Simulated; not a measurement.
## Run report: BNH3Cl2F, molecular dynamics (part 1 of 3)

System: BNH3Cl2F.
Method: RHF/def2-SVP.

It belongs to a series of runs on one base structure; here: dynamics from the highest image of the converged band. Figures and captions count atoms from 1; the log counts them from 0 in places.

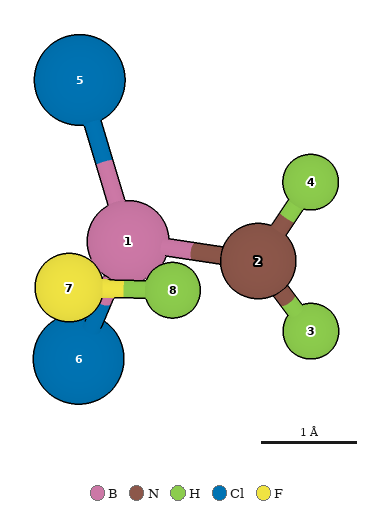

*The starting structure (ball-and-stick view, seen at a tilt; atoms are numbered from 1 in the order of the input).*

The input
```yaml
crystal:
  periodic: [false, false, false]
  atoms:
    - { symbol: B, position_ang: [-0.071462, 0.164137, 0.224493] }
    - { symbol: "N", position_ang: [-0.066159, 0.123423, 1.740623] }
    - { symbol: H, position_ang: [-0.80061, -0.411606, 2.168757] }
    - { symbol: H, position_ang: [0.818974, -0.083621, 2.168274] }
    - { symbol: Cl, position_ang: [1.525195, 0.024117, -0.575868] }
    - { symbol: Cl, position_ang: [-1.503371, -0.555784, -0.576733] }
    - { symbol: F, position_ang: [-0.391507, 1.832267, 0.393627] }
    - { symbol: H, position_ang: [-0.314661, 1.402167, 1.390528] }
basis:
  gaussian: { orbitals: def2-SVP }
hamiltonian:
  xc: hf
md:
  timestep: 0.5
  n_steps: 200
  ensemble: nve
  temperature: 100.0
  initial_velocities: maxwell_boltzmann
  seed: 4177
```

Hardware: 1 thread of Arm Neoverse V2, 24 GiB of memory available, shared host.

Launch command:
```bash
dft run input.yaml --threads 1 --pin off --max-ram 2048MiB --backend cpu --events-out ev --progress --plain --runs-dir out
```

Log
```
Engine: dft, aarch64-unknown-linux-gnu
Functional definition: HF
  exchange = exact_x
  correlation = 0
981 factors; integrals over basis functions are off by at most 4.9e-4 eV
mean field evaluation 1: about -29902.4582 eV, gradient 3.2e1 eV
mean field evaluation 2: about -29902.6106 eV, gradient 3.2e1 eV
mean field evaluation 4: about -29904.9856 eV, gradient 2.8e0 eV
mean field evaluation 8: about -29905.0204 eV, gradient 6.0e-2 eV
mean field -29905.02037372 eV, -1098.9892283834 hartree, gradient 2.9e-5 eV, S^2 0.000000; 0 other end points of the search recorded, 0 dependent functions left out
the calculation of the forces begins
reference -29905.02037372 eV, -1098.9892283834 hartree; 29, 29 occupied and 64, 64 virtual orbitals, 981 factors
md step     0: t =     0.00 fs  T =   100.0 K  F+E_penalty+E_count = -29905.02037372 eV  E_kin = 0.077556 eV  conserved = -29904.94281772 eV  (35 SCF iters)
these checks for a lower state are left out or cut short: starts, cluster_reference, orbital_swaps, neighbouring_geometries, increment
981 factors; integrals over basis functions are off by at most 5.0e-4 eV
mean field evaluation 16: about -29905.0195 eV, gradient 1.9e-3 eV
mean field -29905.01952339 eV, -1098.9891971344 hartree, gradient 2.8e-5 eV, S^2 0.000000; 0 other end points of the search recorded, 0 dependent functions left out
the calculation of the forces begins
reference -29905.01952339 eV, -1098.9891971344 hartree; 29, 29 occupied and 64, 64 virtual orbitals, 981 factors
md step     1: t =     0.50 fs  T =    98.9 K  F+E_penalty+E_count = -29905.01952339 eV  E_kin = 0.076717 eV  conserved = -29904.94280644 eV  (28 SCF iters)
[... from here on the SCF iterations and repeated set-up lines of each step are left out, up to the last step ...]
md step     2: t =     1.00 fs  T =    95.9 K  F+E_penalty+E_count = -29905.01712546 eV  E_kin = 0.074344 eV  conserved = -29904.94278155 eV  (28 SCF iters)
md step     3: t =     1.50 fs  T =    91.3 K  F+E_penalty+E_count = -29905.01356434 eV  E_kin = 0.070814 eV  conserved = -29904.94275079 eV  (28 SCF iters)
md step     4: t =     2.00 fs  T =    85.9 K  F+E_penalty+E_count = -29905.00932015 eV  E_kin = 0.066598 eV  conserved = -29904.94272228 eV  (28 SCF iters)
md step     5: t =     2.50 fs  T =    80.1 K  F+E_penalty+E_count = -29905.00484326 eV  E_kin = 0.062142 eV  conserved = -29904.94270089 eV  (27 SCF iters)
md step     6: t =     3.00 fs  T =    74.5 K  F+E_penalty+E_count = -29905.00047808 eV  E_kin = 0.057791 eV  conserved = -29904.94268660 eV  (27 SCF iters)
md step     7: t =     3.50 fs  T =    69.4 K  F+E_penalty+E_count = -29904.99646139 eV  E_kin = 0.053786 eV  conserved = -29904.94267568 eV  (27 SCF iters)
md step     8: t =     4.00 fs  T =    64.9 K  F+E_penalty+E_count = -29904.99297682 eV  E_kin = 0.050313 eV  conserved = -29904.94266394 eV  (27 SCF iters)
md step     9: t =     4.50 fs  T =    61.3 K  F+E_penalty+E_count = -29904.99021786 eV  E_kin = 0.047568 eV  conserved = -29904.94264964 eV  (28 SCF iters)
md step    10: t =     5.00 fs  T =    59.0 K  F+E_penalty+E_count = -29904.98841420 eV  E_kin = 0.045780 eV  conserved = -29904.94263461 eV  (28 SCF iters)
md step    11: t =     5.50 fs  T =    58.3 K  F+E_penalty+E_count = -29904.98780390 eV  E_kin = 0.045181 eV  conserved = -29904.94262304 eV  (28 SCF iters)
md step    12: t =     6.00 fs  T =    59.2 K  F+E_penalty+E_count = -29904.98856779 eV  E_kin = 0.045948 eV  conserved = -29904.94261946 eV  (28 SCF iters)
md step    13: t =     6.50 fs  T =    62.1 K  F+E_penalty+E_count = -29904.99076181 eV  E_kin = 0.048136 eV  conserved = -29904.94262576 eV  (28 SCF iters)
md step    14: t =     7.00 fs  T =    66.6 K  F+E_penalty+E_count = -29904.99428767 eV  E_kin = 0.051648 eV  conserved = -29904.94263994 eV  (27 SCF iters)
md step    15: t =     7.50 fs  T =    72.6 K  F+E_penalty+E_count = -29904.99892537 eV  E_kin = 0.056269 eV  conserved = -29904.94265593 eV  (27 SCF iters)
md step    16: t =     8.00 fs  T =    79.6 K  F+E_penalty+E_count = -29905.00443009 eV  E_kin = 0.061765 eV  conserved = -29904.94266485 eV  (28 SCF iters)
md step    17: t =     8.50 fs  T =    87.7 K  F+E_penalty+E_count = -29905.01067235 eV  E_kin = 0.068015 eV  conserved = -29904.94265758 eV  (37 SCF iters)
md step    18: t =     9.00 fs  T =    96.9 K  F+E_penalty+E_count = -29905.01778258 eV  E_kin = 0.075155 eV  conserved = -29904.94262737 eV  (36 SCF iters)
md step    19: t =     9.50 fs  T =   107.9 K  F+E_penalty+E_count = -29905.02625901 eV  E_kin = 0.083687 eV  conserved = -29904.94257230 eV  (38 SCF iters)
md step    20: t =    10.00 fs  T =   121.9 K  F+E_penalty+E_count = -29905.03700785 eV  E_kin = 0.094514 eV  conserved = -29904.94249374 eV  (38 SCF iters)
md step    21: t =    10.50 fs  T =   140.4 K  F+E_penalty+E_count = -29905.05131884 eV  E_kin = 0.108921 eV  conserved = -29904.94239823 eV  (38 SCF iters)
md step    22: t =    11.00 fs  T =   165.7 K  F+E_penalty+E_count = -29905.07078320 eV  E_kin = 0.128488 eV  conserved = -29904.94229545 eV  (37 SCF iters)
md step    23: t =    11.50 fs  T =   199.8 K  F+E_penalty+E_count = -29905.09716717 eV  E_kin = 0.154966 eV  conserved = -29904.94220164 eV  (38 SCF iters)
md step    24: t =    12.00 fs  T =   245.0 K  F+E_penalty+E_count = -29905.13219770 eV  E_kin = 0.190051 eV  conserved = -29904.94214713 eV  (38 SCF iters)
md step    25: t =    12.50 fs  T =   303.0 K  F+E_penalty+E_count = -29905.17715803 eV  E_kin = 0.234974 eV  conserved = -29904.94218372 eV  (37 SCF iters)
md step    26: t =    13.00 fs  T =   373.7 K  F+E_penalty+E_count = -29905.23219354 eV  E_kin = 0.289814 eV  conserved = -29904.94237969 eV  (37 SCF iters)
md step    27: t =    13.50 fs  T =   454.7 K  F+E_penalty+E_count = -29905.29541388 eV  E_kin = 0.352632 eV  conserved = -29904.94278152 eV  (36 SCF iters)
md step    28: t =    14.00 fs  T =   540.3 K  F+E_penalty+E_count = -29905.36235217 eV  E_kin = 0.419023 eV  conserved = -29904.94332883 eV  (37 SCF iters)
md step    29: t =    14.50 fs  T =   623.0 K  F+E_penalty+E_count = -29905.42694862 eV  E_kin = 0.483180 eV  conserved = -29904.94376858 eV  (36 SCF iters)
md step    30: t =    15.00 fs  T =   698.1 K  F+E_penalty+E_count = -29905.48510882 eV  E_kin = 0.541390 eV  conserved = -29904.94371884 eV  (37 SCF iters)
md step    31: t =    15.50 fs  T =   769.3 K  F+E_penalty+E_count = -29905.53964921 eV  E_kin = 0.596610 eV  conserved = -29904.94303883 eV  (37 SCF iters)
md step    32: t =    16.00 fs  T =   850.0 K  F+E_penalty+E_count = -29905.60144977 eV  E_kin = 0.659188 eV  conserved = -29904.94226165 eV  (36 SCF iters)
md step    33: t =    16.50 fs  T =   953.1 K  F+E_penalty+E_count = -29905.68153704 eV  E_kin = 0.739209 eV  conserved = -29904.94232769 eV  (37 SCF iters)
md step    34: t =    17.00 fs  T =  1076.6 K  F+E_penalty+E_count = -29905.77848700 eV  E_kin = 0.834971 eV  conserved = -29904.94351622 eV  (37 SCF iters)
md step    35: t =    17.50 fs  T =  1199.4 K  F+E_penalty+E_count = -29905.87523469 eV  E_kin = 0.930245 eV  conserved = -29904.94498963 eV  (37 SCF iters)
md step    36: t =    18.00 fs  T =  1296.0 K  F+E_penalty+E_count = -29905.95084612 eV  E_kin = 1.005137 eV  conserved = -29904.94570932 eV  (36 SCF iters)
md step    37: t =    18.50 fs  T =  1353.6 K  F+E_penalty+E_count = -29905.99518365 eV  E_kin = 1.049807 eV  conserved = -29904.94537710 eV  (36 SCF iters)
md step    38: t =    19.00 fs  T =  1378.6 K  F+E_penalty+E_count = -29906.01358521 eV  E_kin = 1.069207 eV  conserved = -29904.94437808 eV  (37 SCF iters)
md step    39: t =    19.50 fs  T =  1390.5 K  F+E_penalty+E_count = -29906.02165784 eV  E_kin = 1.078411 eV  conserved = -29904.94324718 eV  (36 SCF iters)
md step    40: t =    20.00 fs  T =  1411.9 K  F+E_penalty+E_count = -29906.03737785 eV  E_kin = 1.095032 eV  conserved = -29904.94234618 eV  (36 SCF iters)
md step    41: t =    20.50 fs  T =  1461.6 K  F+E_penalty+E_count = -29906.07538377 eV  E_kin = 1.133548 eV  conserved = -29904.94183559 eV  (36 SCF iters)
md step    42: t =    21.00 fs  T =  1550.4 K  F+E_penalty+E_count = -29906.14421054 eV  E_kin = 1.202446 eV  conserved = -29904.94176405 eV  (36 SCF iters)
md step    43: t =    21.50 fs  T =  1680.3 K  F+E_penalty+E_count = -29906.24532334 eV  E_kin = 1.303176 eV  conserved = -29904.94214758 eV  (61 SCF iters)
md step    44: t =    22.00 fs  T =  1843.6 K  F+E_penalty+E_count = -29906.37282290 eV  E_kin = 1.429826 eV  conserved = -29904.94299679 eV  (37 SCF iters)
md step    45: t =    22.50 fs  T =  2023.3 K  F+E_penalty+E_count = -29906.51344591 eV  E_kin = 1.569166 eV  conserved = -29904.94428041 eV  (36 SCF iters)
md step    46: t =    23.00 fs  T =  2194.1 K  F+E_penalty+E_count = -29906.64744182 eV  E_kin = 1.701618 eV  conserved = -29904.94582393 eV  (37 SCF iters)
md step    47: t =    23.50 fs  T =  2326.9 K  F+E_penalty+E_count = -29906.75184347 eV  E_kin = 1.804668 eV  conserved = -29904.94717582 eV  (36 SCF iters)
md step    48: t =    24.00 fs  T =  2398.6 K  F+E_penalty+E_count = -29906.80786143 eV  E_kin = 1.860246 eV  conserved = -29904.94761531 eV  (36 SCF iters)
md step    49: t =    24.50 fs  T =  2404.8 K  F+E_penalty+E_count = -29906.81164495 eV  E_kin = 1.865031 eV  conserved = -29904.94661428 eV  (37 SCF iters)
md step    50: t =    25.00 fs  T =  2367.7 K  F+E_penalty+E_count = -29906.78100306 eV  E_kin = 1.836278 eV  conserved = -29904.94472502 eV  (36 SCF iters)
md step    51: t =    25.50 fs  T =  2323.6 K  F+E_penalty+E_count = -29906.74584343 eV  E_kin = 1.802109 eV  conserved = -29904.94373407 eV  (36 SCF iters)
md step    52: t =    26.00 fs  T =  2291.4 K  F+E_penalty+E_count = -29906.72204161 eV  E_kin = 1.777117 eV  conserved = -29904.94492435 eV  (36 SCF iters)
md step    53: t =    26.50 fs  T =  2251.4 K  F+E_penalty+E_count = -29906.69348763 eV  E_kin = 1.746106 eV  conserved = -29904.94738132 eV  (36 SCF iters)
md step    54: t =    27.00 fs  T =  2160.8 K  F+E_penalty+E_count = -29906.62489064 eV  E_kin = 1.675837 eV  conserved = -29904.94905396 eV  (36 SCF iters)
md step    55: t =    27.50 fs  T =  1988.8 K  F+E_penalty+E_count = -29906.49132516 eV  E_kin = 1.542461 eV  conserved = -29904.94886448 eV  (36 SCF iters)
md step    56: t =    28.00 fs  T =  1738.3 K  F+E_penalty+E_count = -29906.29526406 eV  E_kin = 1.348161 eV  conserved = -29904.94710263 eV  (36 SCF iters)
md step    57: t =    28.50 fs  T =  1442.9 K  F+E_penalty+E_count = -29906.06362794 eV  E_kin = 1.119031 eV  conserved = -29904.94459728 eV  (36 SCF iters)
md step    58: t =    29.00 fs  T =  1152.1 K  F+E_penalty+E_count = -29905.83559874 eV  E_kin = 0.893506 eV  conserved = -29904.94209319 eV  (36 SCF iters)
md step    59: t =    29.50 fs  T =   916.3 K  F+E_penalty+E_count = -29905.65076985 eV  E_kin = 0.710649 eV  conserved = -29904.94012065 eV  (36 SCF iters)
md step    60: t =    30.00 fs  T =   775.4 K  F+E_penalty+E_count = -29905.54041014 eV  E_kin = 0.601368 eV  conserved = -29904.93904238 eV  (36 SCF iters)
md step    61: t =    30.50 fs  T =   751.0 K  F+E_penalty+E_count = -29905.52154473 eV  E_kin = 0.582474 eV  conserved = -29904.93907072 eV  (35 SCF iters)
md step    62: t =    31.00 fs  T =   842.5 K  F+E_penalty+E_count = -29905.59364161 eV  E_kin = 0.653411 eV  conserved = -29904.94023077 eV  (35 SCF iters)
md step    63: t =    31.50 fs  T =  1026.5 K  F+E_penalty+E_count = -29905.73838781 eV  E_kin = 0.796076 eV  conserved = -29904.94231178 eV  (35 SCF iters)
md step    64: t =    32.00 fs  T =  1261.6 K  F+E_penalty+E_count = -29905.92326565 eV  E_kin = 0.978443 eV  conserved = -29904.94482293 eV  (36 SCF iters)
md step    65: t =    32.50 fs  T =  1499.0 K  F+E_penalty+E_count = -29906.10955453 eV  E_kin = 1.162580 eV  conserved = -29904.94697414 eV  (36 SCF iters)
md step    66: t =    33.00 fs  T =  1698.0 K  F+E_penalty+E_count = -29906.26474104 eV  E_kin = 1.316908 eV  conserved = -29904.94783312 eV  (37 SCF iters)
md step    67: t =    33.50 fs  T =  1843.0 K  F+E_penalty+E_count = -29906.37628865 eV  E_kin = 1.429358 eV  conserved = -29904.94693089 eV  (36 SCF iters)
md step    68: t =    34.00 fs  T =  1949.9 K  F+E_penalty+E_count = -29906.45738804 eV  E_kin = 1.512281 eV  conserved = -29904.94510739 eV  (36 SCF iters)
md step    69: t =    34.50 fs  T =  2049.1 K  F+E_penalty+E_count = -29906.53349294 eV  E_kin = 1.589226 eV  conserved = -29904.94426732 eV  (36 SCF iters)
md step    70: t =    35.00 fs  T =  2152.7 K  F+E_penalty+E_count = -29906.61494856 eV  E_kin = 1.669565 eV  conserved = -29904.94538386 eV  (37 SCF iters)
md step    71: t =    35.50 fs  T =  2238.6 K  F+E_penalty+E_count = -29906.68347934 eV  E_kin = 1.736184 eV  conserved = -29904.94729500 eV  (37 SCF iters)
md step    72: t =    36.00 fs  T =  2269.6 K  F+E_penalty+E_count = -29906.70843221 eV  E_kin = 1.760187 eV  conserved = -29904.94824490 eV  (37 SCF iters)
md step    73: t =    36.50 fs  T =  2223.7 K  F+E_penalty+E_count = -29906.67232313 eV  E_kin = 1.724639 eV  conserved = -29904.94768455 eV  (37 SCF iters)
md step    74: t =    37.00 fs  T =  2107.0 K  F+E_penalty+E_count = -29906.58031424 eV  E_kin = 1.634124 eV  conserved = -29904.94618995 eV  (37 SCF iters)
md step    75: t =    37.50 fs  T =  1944.8 K  F+E_penalty+E_count = -29906.45288645 eV  E_kin = 1.508347 eV  conserved = -29904.94453906 eV  (37 SCF iters)
md step    76: t =    38.00 fs  T =  1767.9 K  F+E_penalty+E_count = -29906.31430718 eV  E_kin = 1.371108 eV  conserved = -29904.94319944 eV  (37 SCF iters)
md step    77: t =    38.50 fs  T =  1602.3 K  F+E_penalty+E_count = -29906.18498424 eV  E_kin = 1.242660 eV  conserved = -29904.94232421 eV  (42 SCF iters)
md step    78: t =    39.00 fs  T =  1465.5 K  F+E_penalty+E_count = -29906.07848740 eV  E_kin = 1.136571 eV  conserved = -29904.94191606 eV  (38 SCF iters)
md step    79: t =    39.50 fs  T =  1365.6 K  F+E_penalty+E_count = -29906.00108764 eV  E_kin = 1.059133 eV  conserved = -29904.94195505 eV  (39 SCF iters)
md step    80: t =    40.00 fs  T =  1301.7 K  F+E_penalty+E_count = -29905.95195372 eV  E_kin = 1.009526 eV  conserved = -29904.94242819 eV  (38 SCF iters)
md step    81: t =    40.50 fs  T =  1263.9 K  F+E_penalty+E_count = -29905.92349449 eV  E_kin = 0.980215 eV  conserved = -29904.94327911 eV  (39 SCF iters)
md step    82: t =    41.00 fs  T =  1235.6 K  F+E_penalty+E_count = -29905.90260546 eV  E_kin = 0.958311 eV  conserved = -29904.94429425 eV  (38 SCF iters)
md step    83: t =    41.50 fs  T =  1198.4 K  F+E_penalty+E_count = -29905.87441763 eV  E_kin = 0.929413 eV  conserved = -29904.94500466 eV  (38 SCF iters)
md step    84: t =    42.00 fs  T =  1141.0 K  F+E_penalty+E_count = -29905.82967865 eV  E_kin = 0.884884 eV  conserved = -29904.94479434 eV  (38 SCF iters)
md step    85: t =    42.50 fs  T =  1070.3 K  F+E_penalty+E_count = -29905.77354937 eV  E_kin = 0.830110 eV  conserved = -29904.94343893 eV  (38 SCF iters)
md step    86: t =    43.00 fs  T =  1013.3 K  F+E_penalty+E_count = -29905.72765734 eV  E_kin = 0.785866 eV  conserved = -29904.94179170 eV  (39 SCF iters)
md step    87: t =    43.50 fs  T =   999.5 K  F+E_penalty+E_count = -29905.71660789 eV  E_kin = 0.775170 eV  conserved = -29904.94143804 eV  (39 SCF iters)
md step    88: t =    44.00 fs  T =  1034.5 K  F+E_penalty+E_count = -29905.74531475 eV  E_kin = 0.802333 eV  conserved = -29904.94298212 eV  (38 SCF iters)
md step    89: t =    44.50 fs  T =  1090.3 K  F+E_penalty+E_count = -29905.79080832 eV  E_kin = 0.845604 eV  conserved = -29904.94520472 eV  (39 SCF iters)
md step    90: t =    45.00 fs  T =  1125.6 K  F+E_penalty+E_count = -29905.81947859 eV  E_kin = 0.872989 eV  conserved = -29904.94648950 eV  (38 SCF iters)
md step    91: t =    45.50 fs  T =  1114.4 K  F+E_penalty+E_count = -29905.81063387 eV  E_kin = 0.864302 eV  conserved = -29904.94633163 eV  (39 SCF iters)
md step    92: t =    46.00 fs  T =  1057.0 K  F+E_penalty+E_count = -29905.76503179 eV  E_kin = 0.819791 eV  conserved = -29904.94524079 eV  (38 SCF iters)
md step    93: t =    46.50 fs  T =   972.7 K  F+E_penalty+E_count = -29905.69831731 eV  E_kin = 0.754394 eV  conserved = -29904.94392344 eV  (39 SCF iters)
md step    94: t =    47.00 fs  T =   886.8 K  F+E_penalty+E_count = -29905.63055691 eV  E_kin = 0.687738 eV  conserved = -29904.94281900 eV  (39 SCF iters)
md step    95: t =    47.50 fs  T =   821.4 K  F+E_penalty+E_count = -29905.57912960 eV  E_kin = 0.637041 eV  conserved = -29904.94208870 eV  (38 SCF iters)
md step    96: t =    48.00 fs  T =   791.7 K  F+E_penalty+E_count = -29905.55574904 eV  E_kin = 0.613987 eV  conserved = -29904.94176156 eV  (39 SCF iters)
md step    97: t =    48.50 fs  T =   804.4 K  F+E_penalty+E_count = -29905.56568197 eV  E_kin = 0.623832 eV  conserved = -29904.94185010 eV  (38 SCF iters)
md step    98: t =    49.00 fs  T =   857.6 K  F+E_penalty+E_count = -29905.60747791 eV  E_kin = 0.665101 eV  conserved = -29904.94237672 eV  (37 SCF iters)
md step    99: t =    49.50 fs  T =   940.6 K  F+E_penalty+E_count = -29905.67278110 eV  E_kin = 0.729459 eV  conserved = -29904.94332195 eV  (37 SCF iters)
md step   100: t =    50.00 fs  T =  1034.7 K  F+E_penalty+E_count = -29905.74701511 eV  E_kin = 0.802505 eV  conserved = -29904.94450961 eV  (39 SCF iters)
md step   101: t =    50.50 fs  T =  1118.1 K  F+E_penalty+E_count = -29905.81261547 eV  E_kin = 0.867130 eV  conserved = -29904.94548589 eV  (38 SCF iters)
md step   102: t =    51.00 fs  T =  1174.3 K  F+E_penalty+E_count = -29905.85632387 eV  E_kin = 0.910750 eV  conserved = -29904.94557388 eV  (38 SCF iters)
md step   103: t =    51.50 fs  T =  1205.2 K  F+E_penalty+E_count = -29905.87909671 eV  E_kin = 0.934721 eV  conserved = -29904.94437573 eV  (37 SCF iters)
md step   104: t =    52.00 fs  T =  1235.5 K  F+E_penalty+E_count = -29905.90077771 eV  E_kin = 0.958205 eV  conserved = -29904.94257315 eV  (37 SCF iters)
md step   105: t =    52.50 fs  T =  1298.4 K  F+E_penalty+E_count = -29905.94879768 eV  E_kin = 1.006952 eV  conserved = -29904.94184562 eV  (37 SCF iters)
md step   106: t =    53.00 fs  T =  1406.2 K  F+E_penalty+E_count = -29906.03375750 eV  E_kin = 1.090604 eV  conserved = -29904.94315393 eV  (37 SCF iters)
md step   107: t =    53.50 fs  T =  1535.1 K  F+E_penalty+E_count = -29906.13603490 eV  E_kin = 1.190545 eV  conserved = -29904.94549031 eV  (37 SCF iters)
```

Run time: the run behind this (8 atoms in its input) took 4.8 min on one thread of Arm Neoverse V2. The machine was shared, so the time is rough. The program was a development build.
